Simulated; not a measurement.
**LiLaSO (P4/nmm):V_La, thermodynamic levels from a 64-atom cell**

Aim: at which Fermi levels does V_La in LiLaSO (P4/nmm) change its charge? The model is a cell of 64 host atoms with 1 La taken out.

Calculated with an electronic-structure code; place-levels on PBEsol runs: charge-transition levels and formation energies with image-charge correction and potential alignment at the atomic sites.

## 1. Set-up

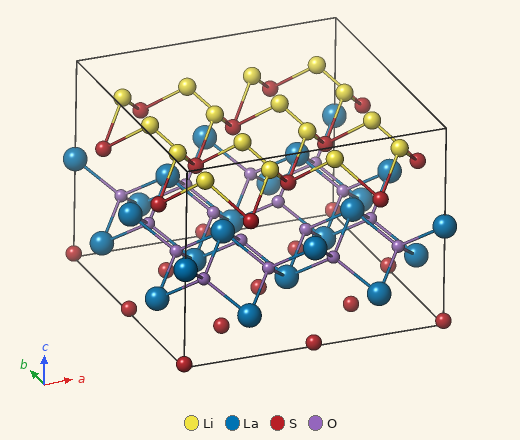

The cell as given, slightly off an axis (lithium yellow, lanthanum blue, sulfur red, oxygen purple). Bonds to atoms that aren't drawn are left out. Some periodic images of atoms are drawn too.

The cell holds 63 atoms: 16 Li, 15 La, 16 S and 16 O. Cell: a = 11.242 Å, b = 11.242 Å, c = 8.634 Å, α = 90.0°, β = 90.0°, γ = 90.0°. It derives from LiLaSO (space group P4/nmm). Nearest the centre at fractional (0.625, 0.375, 0.144): O45 at 2.34 Å, O63 at 2.34 Å, O46 at 2.34 Å, O60 at 2.34 Å, S58 at 3.27 Å, S42 at 3.27 Å, S43 at 3.27 Å, S12 at 3.27 Å.

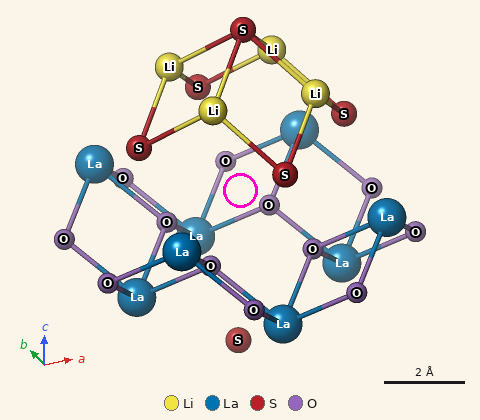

The atoms within 5 Å of the centre. A ring marks the centre wherever it is empty. Bonds to atoms that aren't drawn are left out.

As a file:

```xyz
63
Lattice="7.9492 7.9492 0.0000 -7.9492 7.9492 0.0000 0.0000 0.0000 8.6338" Properties=species:S:1:pos:R:3 pbc="T T T"
Li   -1.9873    1.9873    4.3169
Li    1.9873    1.9873    4.3169
Li    0.0000    0.0000    4.3169
Li    0.0000    3.9746    4.3169
La    0.0000    1.9873    7.3905
La    0.0000    5.9619    7.3905
La   -1.9873    3.9746    1.2434
La    1.9873    3.9746    1.2434
S    -1.9873    3.9746    5.7232
S     1.9873    3.9746    5.7232
S     0.0000    1.9873    2.9106
S     0.0000    5.9619    2.9106
O     0.0000    0.0000    0.0000
O     0.0000    3.9746    0.0000
O    -1.9873    1.9873    0.0000
O     1.9873    1.9873    0.0000
Li   -5.9619    5.9619    4.3169
Li   -1.9873    5.9619    4.3169
Li   -3.9746    3.9746    4.3169
Li   -3.9746    7.9492    4.3169
La   -3.9746    5.9619    7.3905
La   -3.9746    9.9365    7.3905
La   -5.9619    7.9492    1.2434
La   -1.9873    7.9492    1.2434
S    -5.9619    7.9492    5.7232
S    -1.9873    7.9492    5.7232
S    -3.9746    5.9619    2.9106
S    -3.9746    9.9365    2.9106
O    -3.9746    3.9746    0.0000
O    -3.9746    7.9492    0.0000
O    -5.9619    5.9619    0.0000
O    -1.9873    5.9619    0.0000
Li    1.9873    5.9619    4.3169
Li    5.9619    5.9619    4.3169
Li    3.9746    3.9746    4.3169
Li    3.9746    7.9492    4.3169
La    3.9746    5.9619    7.3905
La    3.9746    9.9365    7.3905
La    5.9619    7.9492    1.2434
S     1.9873    7.9492    5.7232
S     5.9619    7.9492    5.7232
S     3.9746    5.9619    2.9106
S     3.9746    9.9365    2.9106
O     3.9746    3.9746    0.0000
O     3.9746    7.9492    0.0000
O     1.9873    5.9619    0.0000
O     5.9619    5.9619    0.0000
Li   -1.9873    9.9365    4.3169
Li    1.9873    9.9365    4.3169
Li    0.0000    7.9492    4.3169
Li    0.0000   11.9238    4.3169
La    0.0000    9.9365    7.3905
La    0.0000   13.9111    7.3905
La   -1.9873   11.9238    1.2434
La    1.9873   11.9238    1.2434
S    -1.9873   11.9238    5.7232
S     1.9873   11.9238    5.7232
S     0.0000    9.9365    2.9106
S     0.0000   13.9111    2.9106
O     0.0000    7.9492    0.0000
O     0.0000   11.9238    0.0000
O    -1.9873    9.9365    0.0000
O     1.9873    9.9365    0.0000
```

The host's dielectric constants go in as inputs: (5.41, 5.41, 5.12) for the electrons alone, (20.61, 20.61, 13.45) with the ions, from a response run on this crystal (DFPT, PBEsol) at that run's own cell.

The cell's shortest repeat is 8.6 Å.

## 2. What was run first

Levels follow from differences of total energies between charge states, each relaxed by itself.

Each atom starts 0.05 Å or so off its site in a random direction: a symmetric start keeps its symmetry, and would miss off-centre moves and Jahn–Teller distortions. Forces are taken at one point at (¼, ¼, ¼). The cell holds 3 electrons more than the neutral one, with a uniform background that keeps it neutral on the whole.

The sampling was tested on the host first: at the k-points planned (1x1x1 shifted 0.25 0.25 0.25) its energy lies 0.000 eV an atom from the dense-mesh value, under the bound of 0.02 eV set for this test; that bounds the host's error, not the defect's.

One state's input; the others differ in charge, spin, start and seed, and in occupations where the table says so.

The input, qm3.relax/input.yaml:

```yaml
crystal:
  lattice:
    - [3.9745914, 3.9745914, 0.0]
    - [-3.9745914, 3.9745914, 0.0]
    - [0.0, 0.0, 8.63382131]
  atoms:
    - { symbol: Li, position: [0.0, 0.5, 0.5] }
    - { symbol: Li, position: [0.5, 0.0, 0.5] }
    - { symbol: Li, position: [0.0, 0.0, 0.5] }
    - { symbol: Li, position: [0.5, 0.5, 0.5] }
    - { symbol: La, position: [0.25, 0.25, 0.85598973] }
    - { symbol: La, position: [0.75, 0.75, 0.85598973] }
    - { symbol: La, position: [0.25, 0.75, 0.14401027] }
    - { symbol: La, position: [0.75, 0.25, 0.14401027] }
    - { symbol: S, position: [0.25, 0.75, 0.66288714] }
    - { symbol: S, position: [0.75, 0.25, 0.66288714] }
    - { symbol: S, position: [0.25, 0.25, 0.33711286] }
    - { symbol: S, position: [0.75, 0.75, 0.33711286] }
    - { symbol: O, position: [0.0, 0.0, 0.0] }
    - { symbol: O, position: [0.5, 0.5, 0.0] }
    - { symbol: O, position: [0.0, 0.5, 0.0] }
    - { symbol: O, position: [0.5, 0.0, 0.0] }
  supercell: [2, 2, 1]
  defects: [{ vacancy: 38 }]
total_charge: -3
basis:
  ecutwfc: 420
  xc_grid: 2
hamiltonian:
  xc: pbesol
kpoints:
  mp_grid: { grid: [1, 1, 1], shift: [0.25, 0.25, 0.25] }
scf:
  occupations: { method: fixed }
  max_iter: 60
output:
  forces: true
  charged_corrections:
    epsilon: [5.41, 5.41, 5.12]
    static_epsilon: [20.61, 20.61, 13.45]
relax:
  f_tol: 0.02
  max_steps: 80
  random_displacement: { amplitude: 0.05, seed: 3868 }
checkpoint:
  write: "../qm3.relax.run"
  compress: false
  write_wavefunctions: true
  write_every: 100000
```

Command:

```bash
$ dft run input.yaml --threads 4 --pin off --max-ram 14131MiB --backend cpu --events-out ev --progress --plain --runs-dir out
```

The relaxed structure is kept and the sampling changed to a 2×2×2 shifted mesh.

The run of this state that the levels use, under PBEsol:

The input, qm3.point/input.yaml:

```yaml
crystal:
  checkpoint: "../qm3.relax.run"
  host: checkpoint
total_charge: -3
basis:
  ecutwfc: 420
  xc_grid: 2
hamiltonian:
  xc: pbesol
kpoints:
  mp_grid: { grid: [2, 2, 2], shift: [0.5, 0.5, 0.5] }
scf:
  occupations: { method: fermi_dirac, width: 0.01 }
  max_iter: 60
output:
  forces: true
  eigenvalues: true
  charged_corrections:
    epsilon: [5.41, 5.41, 5.12]
    static_epsilon: [20.61, 20.61, 13.45]
    defect_position: [0.625, 0.375, 0.14401]
  eigenstates: { localisation: true }
  populations: true
checkpoint:
  read: "../qm3.relax.run"
  write: "../qm3.point.run"
  compress: false
  write_wavefunctions: false
  write_every: 100000
```

Relaxations under PBEsol at one point at (¼, ¼, ¼); times on 4 threads of Arm Neoverse V2, shared host:

```
charge  moment (μB)  occupations        outcome  steps  largest displacement against the far atoms (Å)     time
    −3            0        fixed      converged      7                                            0.24     98 s
    −2            1        fixed      converged      7                                            0.24  3.4 min
    −1            0        fixed  not converged      -                                               -     40 s
    −1            0  fermi-dirac      converged      8                                            0.25  2.2 min
    −1            2        fixed      converged      8                                            0.24  4.3 min
     0            1        fixed      converged      8                                            0.25  5.6 min
     0            3        fixed  not converged      1                                               -  2.3 min
     0            3  fermi-dirac      converged      9                                            0.25  8.4 min
    +1            0        fixed  not converged      -                                               -     38 s
    +1            0  fermi-dirac      converged      9                                            0.26  2.2 min
    +1            2        fixed      converged      9                                            0.29    7 min
```

Single points under PBEsol at a 2×2×2 shifted mesh; times on 4 threads of Arm Neoverse V2, shared host:

```
charge  moment (μB)  occupations    outcome     time
    −3            0  fermi-dirac  converged     92 s
    −2            1  fermi-dirac  converged  4.1 min
    −1            0  fermi-dirac  converged  2.1 min
    −1            2  fermi-dirac  converged  4.4 min
     0            1  fermi-dirac  converged  4.1 min
     0            3  fermi-dirac  converged  4.5 min
    +1            0  fermi-dirac  converged    2 min
    +1            2  fermi-dirac  converged  6.9 min
```

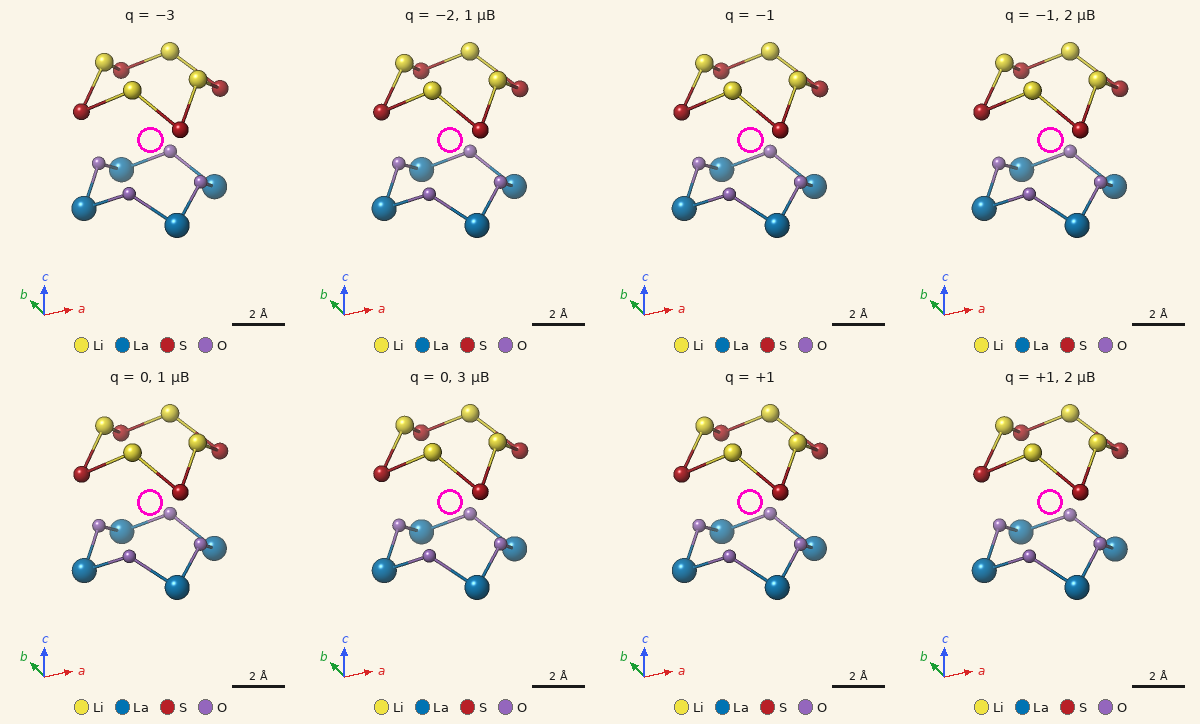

The structures near the centre after relaxation with PBEsol, by charge. A ring marks the centre wherever it is empty.

Distances (Å) from the ideal centre to the nearest atoms after relaxation with PBEsol:

```
charge  moment (μB)      1.      2.      3.      4.      5.      6.
    −3            0  O 2.55  O 2.56  O 2.56  O 2.56  S 3.40  S 3.40
    −2            1  O 2.56  O 2.56  O 2.56  O 2.56  S 3.39  S 3.40
    −1            0  O 2.56  O 2.56  O 2.57  O 2.57  S 3.39  S 3.40
    −1            2  O 2.56  O 2.57  O 2.57  O 2.57  S 3.39  S 3.39
     0            1  O 2.55  O 2.56  O 2.56  O 2.57  S 3.40  S 3.40
     0            3  O 2.55  O 2.56  O 2.56  O 2.57  S 3.40  S 3.40
    +1            0  O 2.55  O 2.57  O 2.57  O 2.57  S 3.40  S 3.40
    +1            2  O 2.54  O 2.54  O 2.57  O 2.59  S 3.40  S 3.40
```

(Continued in part 2 of 3.)

[Logs are printed without paths, hosts, clocks, repeated set-up lines and the standing remarks that a program may print on its own settings, such as how far it seeks lower states.]

[Hosts, paths, dates, database ids (printed as entryN), source tags and the programs' standing remarks are cut or masked in the printed files.]

[Where a table of states has a column of steps, it counts the stored structures, which are thinned; the runs took as many ionic steps or more.]

[A defect's name tells the site on which it was built; relaxed atoms can leave that site.]

[For some hosts the program warned that the k-mesh of the response run may be too coarse for force constants and the static dielectric constant; such warnings are not shown here.]
